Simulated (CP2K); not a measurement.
**r2SCAN/6-31G(d) (spherical functions) run of C4H10S (diethyl sulfide)**

Aim: the energy change on altering one bond length of C4H10S (diethyl sulfide) at r2SCAN/6-31G* (spherical functions), from 2 runs. 

The calculation is run with CP2K 2026.2.

1 further run of the same task is left out (it didn't finish).

## 1. The structure to begin with

C4H10S has 15 atoms, charge 0, and is taken as a singlet. SMILES: `CCSCC`. The shape is that of a PBE0-D4/def2-TZVP optimisation. This is one conformer, not always the lowest.

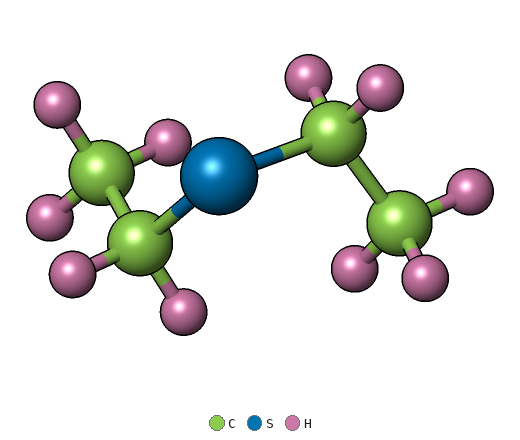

Viewed from a chosen angle; carbon green, sulfur blue, hydrogen pink.

## 2. A single-point energy at r2SCAN/6-31G(d) (spherical functions)

The input, qs.inp:

```
&GLOBAL
   PROJECT_NAME qs
   RUN_TYPE ENERGY
   PRINT_LEVEL MEDIUM
&END GLOBAL
&FORCE_EVAL
   METHOD QS
   &DFT
      BASIS_SET_FILE_NAME ./6_31gs.basis
      POTENTIAL_FILE_NAME POTENTIAL
      CHARGE 0
      MULTIPLICITY 1
      &QS
         METHOD GAPW
         EPS_DEFAULT 1.0E-10
      &END QS
      &MGRID
         CUTOFF 280
         REL_CUTOFF 50
         NGRIDS 4
      &END MGRID
      &POISSON
         PERIODIC NONE
         POISSON_SOLVER MULTIPOLE
      &END POISSON
      &SCF
         SCF_GUESS ATOMIC
         EPS_SCF 1.0E-06
         MAX_SCF 40
         &OT ON
            MINIMIZER CG
            PRECONDITIONER FULL_SINGLE_INVERSE
            LINESEARCH 3PNT
         &END OT
         &OUTER_SCF
            EPS_SCF 1.0E-06
            MAX_SCF 10
         &END OUTER_SCF
      &END SCF
      &XC
         &XC_FUNCTIONAL
            &MGGA_X_R2SCAN
            &END MGGA_X_R2SCAN
            &MGGA_C_R2SCAN
            &END MGGA_C_R2SCAN
         &END XC_FUNCTIONAL
      &END XC
      &PRINT
         &MOMENTS
            PERIODIC F
            REFERENCE COM
            MAX_MOMENT 1
         &END MOMENTS
         &MO_CUBES
            NLUMO 5
            NHOMO -1
            WRITE_CUBE F
         &END MO_CUBES
         &LOWDIN ON
         &END LOWDIN
         &HIRSHFELD OFF
         &END HIRSHFELD
      &END PRINT
   &END DFT
   &SUBSYS
      &CELL
         ABC [angstrom] 12.3 10.1 10.4
         PERIODIC NONE
      &END CELL
      &COORD
         UNIT bohr
         C     -3.7293745     0.1458869    -0.4255663
         C     -1.7183280    -1.4760651    -1.6608803
         S      0.4437077    -2.9799091     0.5100371
         C      1.9777874    -0.3025452     1.9689056
         C      3.4999618     1.3341466     0.1787681
         H     -4.8055735    -0.9435403     0.9565794
         H     -5.0395216     0.8785337    -1.8464514
         H     -2.9048870     1.7691616     0.5468867
         H     -2.5807990    -3.0621122    -2.6643249
         H     -0.6504437    -0.4023227    -3.0651358
         H      0.5803349     0.8159837     2.9993733
         H      3.2072432    -1.1616146     3.3892238
         H      4.9093195     0.2112714    -0.8254324
         H      2.2948834     2.2468844    -1.2266212
         H      4.4746825     2.8302428     1.2200072
      &END COORD
      &TOPOLOGY
         &CENTER_COORDINATES
         &END CENTER_COORDINATES
      &END TOPOLOGY
      &KIND C
         BASIS_SET 6-31Gs
         POTENTIAL ALL
         LEBEDEV_GRID 194
         RADIAL_GRID 100
      &END KIND
      &KIND S
         BASIS_SET 6-31Gs
         POTENTIAL ALL
         LEBEDEV_GRID 194
         RADIAL_GRID 100
      &END KIND
      &KIND H
         BASIS_SET 6-31Gs
         POTENTIAL ALL
         LEBEDEV_GRID 194
         RADIAL_GRID 100
      &END KIND
   &END SUBSYS
&END FORCE_EVAL
```

On the command line:

```console
OMP_NUM_THREADS=1 cp2k.psmp -i qs.inp -o qs.out
```

Output:

```text
CP2K| version string:                                       CP2K version 2026.2
[...]
 GLOBAL| Method name                                                        CP2K
[...]
 GLOBAL| Run type                                                         ENERGY
[...]
 DFT| Spin restricted Kohn-Sham (RKS) calculation                            RKS
 DFT| Multiplicity                                                             1
[...]
 DFT| Charge                                                                   0
[...]
 FUNCTIONAL| MGGA_X_R2SCAN:
[...]
 FUNCTIONAL| MGGA_C_R2SCAN:
[...]
 QS| Method:                                                                GAPW
[...]
 QS| Density cutoff [a.u.]:                                                140.0
[...]
 QS| Relative density cutoff [a.u.]:                                        25.0
[...]
                             - Atoms:                                         15
[...]
                             - Spherical basis functions:                     94
[...]
 Number of electrons:                                                         50
[...]
     1 OT CG       0.64E-01    1.7     0.89511578      -477.4344243090 -4.77E+02
[...]
    27 OT CG       0.27E-02    1.8     0.00000097      -556.4768617387 -6.37E-12
  *** SCF run converged in    27 steps ***
[...]
  Overlap energy of the core charge distribution:               0.00000836344652
  Self energy of the core charge distribution:               -302.49921819373878
  Core Hamiltonian energy:                                   -252.39244392931559
  Hartree energy:                                              89.35053246702778
  Exchange-correlation energy:                                -13.85146597069813
[...]
                     Mulliken Population Analysis
 #  Atom  Element  Kind  Atomic population                           Net charge
       1     C        1          6.521276                             -0.521276
       2     C        1          6.483654                             -0.483654
       3     S        2         15.901004                              0.098996
       4     C        1          6.483903                             -0.483903
       5     C        1          6.521128                             -0.521128
       6     H        3          0.807768                              0.192232
       7     H        3          0.820828                              0.179172
       8     H        3          0.820504                              0.179496
       9     H        3          0.793386                              0.206614
      10     H        3          0.802213                              0.197787
      11     H        3          0.802068                              0.197932
      12     H        3          0.793730                              0.206270
[...]
  Dipole moment [Debye]
    X= -0.2711301E+00 Y=  0.1837569E+01 Z= -0.3124097E+00  Total=      1.8835530
[...]
 HOMO - LUMO gap [eV] :    6.074219
 ENERGY| Total FORCE_EVAL ( QS ) energy [hartree]           -556.476861738722619
[...]
```

Run time: 12 min. Hardware: 1 thread of Arm Neoverse V2, shared host; peak memory 0.72 GiB.

## 3. The distorted shape

The input, molecule.inp:

```
&GLOBAL
    PROJECT_NAME molecule
    RUN_TYPE ENERGY
    PRINT_LEVEL MEDIUM
&END GLOBAL

&FORCE_EVAL
    METHOD QS
    &DFT
        BASIS_SET_FILE_NAME ./6_31gs.basis
        POTENTIAL_FILE_NAME POTENTIAL
        &QS
            METHOD GAPW
            EPS_DEFAULT 1.0E-10
        &END QS
        &MGRID
            CUTOFF 280
            REL_CUTOFF 50
            NGRIDS 4
        &END MGRID
        &POISSON
            PERIODIC NONE
            POISSON_SOLVER MULTIPOLE
        &END POISSON
        &SCF
            SCF_GUESS ATOMIC
            EPS_SCF 1.0E-07
            MAX_SCF 80
            ADDED_MOS 5
            &DIAGONALIZATION
                ALGORITHM STANDARD
            &END DIAGONALIZATION
            &MIXING
                METHOD BROYDEN_MIXING
                ALPHA 0.4
                NBUFFER 4
            &END MIXING
        &END SCF
        &XC
            &XC_FUNCTIONAL
                &MGGA_X_R2SCAN
                &END MGGA_X_R2SCAN
                &MGGA_C_R2SCAN
                &END MGGA_C_R2SCAN
            &END XC_FUNCTIONAL
        &END XC
        &PRINT
            &MOMENTS
                PERIODIC F
                REFERENCE COM
                MAX_MOMENT 1
            &END MOMENTS
            &MO ON
                ENERGIES T
                OCCUPATION_NUMBERS T
                NDIGITS 6
                &EACH
                    QS_SCF 0
                &END EACH
                ADD_LAST NUMERIC
            &END MO
            &LOWDIN ON
            &END LOWDIN
            &HIRSHFELD OFF
            &END HIRSHFELD
            &MO_MOLDEN ON
                NDIGITS 8
            &END MO_MOLDEN
        &END PRINT
    &END DFT
    &SUBSYS
        &CELL
            ABC 12.6 10.1 10.4
            PERIODIC NONE
        &END CELL
        &COORD
            UNIT bohr
            C     -4.3327452     0.6325178    -0.0549381
            C     -1.7183280    -1.4760651    -1.6608803
            S      0.4437077    -2.9799091     0.5100371
            C      1.9777874    -0.3025452     1.9689056
            C      3.4999618     1.3341466     0.1787681
            H     -5.4089442    -0.4569093     1.3272076
            H     -5.6428923     1.3651646    -1.4758232
            H     -3.5082577     2.2557925     0.9175149
            H     -2.5807990    -3.0621122    -2.6643249
            H     -0.6504437    -0.4023227    -3.0651358
            H      0.5803349     0.8159837     2.9993733
            H      3.2072432    -1.1616146     3.3892238
            H      4.9093195     0.2112714    -0.8254324
            H      2.2948834     2.2468844    -1.2266212
            H      4.4746825     2.8302428     1.2200072
        &END COORD
        &TOPOLOGY
            &CENTER_COORDINATES
            &END CENTER_COORDINATES
        &END TOPOLOGY
        &KIND C
            BASIS_SET 6-31Gs
            POTENTIAL ALL
            LEBEDEV_GRID 194
            RADIAL_GRID 100
        &END KIND
        &KIND S
            BASIS_SET 6-31Gs
            POTENTIAL ALL
            LEBEDEV_GRID 194
            RADIAL_GRID 100
        &END KIND
        &KIND H
            BASIS_SET 6-31Gs
            POTENTIAL ALL
            LEBEDEV_GRID 194
            RADIAL_GRID 100
        &END KIND
    &END SUBSYS
&END FORCE_EVAL
```

On the command line:

```console
OMP_NUM_THREADS=1 cp2k.psmp molecule.inp > molecule.out
```

Output (excerpt; [...] marks lines left out):

```text
CP2K| version string:                                       CP2K version 2026.2
[...]
 GLOBAL| Method name                                                        CP2K
[...]
 GLOBAL| Run type                                                         ENERGY
[...]
 DFT| Spin restricted Kohn-Sham (RKS) calculation                            RKS
 DFT| Multiplicity                                                             1
[...]
 DFT| Charge                                                                   0
[...]
 FUNCTIONAL| MGGA_X_R2SCAN:
[...]
 FUNCTIONAL| MGGA_C_R2SCAN:
[...]
 QS| Method:                                                                GAPW
[...]
 QS| Density cutoff [a.u.]:                                                140.0
[...]
 QS| Relative density cutoff [a.u.]:                                        25.0
[...]
                             - Atoms:                                         15
[...]
                             - Spherical basis functions:                     94
[...]
 Number of electrons:                                                         50
[...]
     1 NoMix/Diag. 0.40E+00    1.8     0.45553131      -556.8158310080 -5.57E+02
[...]
    27 Broy./Diag. 0.40E+00    1.9     0.00000008      -556.4265998516 -7.15E-09
  *** SCF run converged in    27 steps ***
[...]
  Overlap energy of the core charge distribution:               0.00000828255129
  Self energy of the core charge distribution:               -302.49921819373878
  Core Hamiltonian energy:                                   -252.74753482322353
  Hartree energy:                                              89.68554563425211
  Exchange-correlation energy:                                -13.72366476250509
[...]
                     Mulliken Population Analysis
 #  Atom  Element  Kind  Atomic population                           Net charge
       1     C        1          6.546541                             -0.546541
       2     C        1          6.490096                             -0.490096
       3     S        2         15.880536                              0.119464
       4     C        1          6.478885                             -0.478885
       5     C        1          6.522691                             -0.522691
[...]
  Dipole moment [Debye]
    X= -0.6542881E-01 Y=  0.1748042E+01 Z= -0.1739022E+00  Total=      1.7578894
 ENERGY| Total FORCE_EVAL ( QS ) energy [hartree]           -556.426599851595711
[...]
```

Run time: 55 s. Hardware: 1 thread of Arm Neoverse V2, shared host; peak memory 1 GiB.

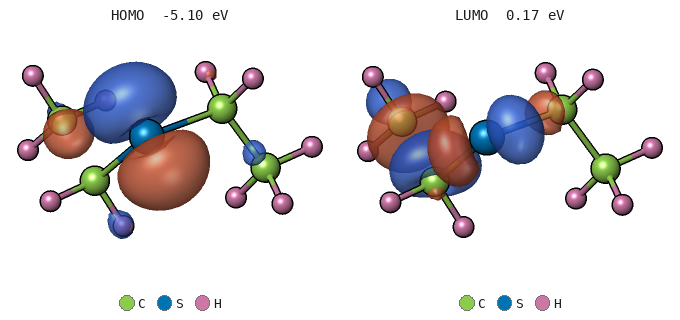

Frontier orbitals of this run, surfaces at ±0.2 Å^-3/2.

## 4. Results

Level: r2SCAN/6-31G* (spherical functions).

| quantity | value |
| --- | --- |
| first shape: total energy | -556.47686 Eh |
| first shape: dipole moment | 1.88 D |
| first shape: HOMO energy | -5.10 eV |
| first shape: LUMO energy | 0.97 eV |
| first shape: HOMO–LUMO gap | 6.07 eV |
| distorted shape: total energy | -556.42660 Eh |
| distorted shape: dipole moment | 1.76 D |
| distorted shape: HOMO energy | -5.10 eV |
| distorted shape: LUMO energy | 0.17 eV |
| distorted shape: HOMO–LUMO gap | 5.27 eV |
| energy change with the C1–C2 bond stretched from 1.515 to 1.970 Å | 1.368 eV |

With the C1–C2 bond stretched from 1.515 to 1.970 Å the energy rises by 1.37 eV (132 kJ/mol). The first shape isn't relaxed at this level, so the change isn't measured from a minimum.
